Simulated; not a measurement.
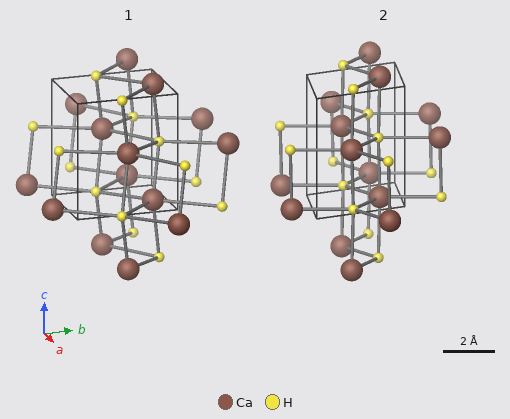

Two geometries of crystalline CaH (built on the random type) (coarse preliminary run), drawn at one scale. One is the start of a relaxation, the other its converged end. A ball-and-stick model of the cell of the calculation, repeated 2 × 1 × 1 with one cell outlined, seen slightly off an axis.

Computed with an electronic-structure code, DFT PBE, scalar-relativistic, plane waves, PAW. (plane-wave cutoff 420 eV; k-point mesh 4 × 4 × 4; occupations gaussian; smearing width 0.1 eV; no spin polarisation; cell and atoms relaxed; force threshold 0.04 eV/Å; at most 70 steps)

Q: Which geometry has the lower energy?

A: Structure 2 is the relaxed one. Case: random cell with space group Cmc2_1 (No. 36). The largest moves relative to the cell, 0.62 Å, are those of H atoms. Largest moves by element: H 0.62 Å, Ca 0.11 Å. Cell: a = b 4.277 → 4.052 Å (−5.3 %), c 4.689 → 4.867 Å (+3.8 %), γ 99.1° → 115.5°. Volume −14.8 %. Near-neighbour distances that change, for instance: Ca–H 2.829 → 2.421 Å, Ca–Ca 3.791 → 3.391 Å, Ca–H 2.714 → 2.337 Å, Ca–Ca 3.194 → 3.472 Å. Bond angles that change, for instance: H–Ca–H 153.9° → 173.4°, Ca–H–Ca 153.9° → 173.4°. The space group (tolerance 0.01 Å) goes from Cmc2_1 (No. 36) to Cmcm (No. 63). After 7 accepted moves (8 points after the start) the energy has fallen by 297 meV per atom. The largest force component goes from 1 to 0.0081 eV/Å. Pressure: −2.53 GPa at the start and 0.05 GPa at the end. The SCF was repeated once at an unchanged geometry on a basis and grid sized afresh for the cell, which shifted the energy by 0.1 meV per atom at most.

Cost: the PBE cell relaxation behind this (4 atoms in its input) needed 21 s on one thread of Arm Neoverse V2, with a peak memory of 0.32 GiB. The command was `dft run input.yaml --threads 1 --pin off --max-ram 2560MiB --backend cpu --events-out ev --progress --plain --runs-dir out`. The host was shared, and the program was a development build.
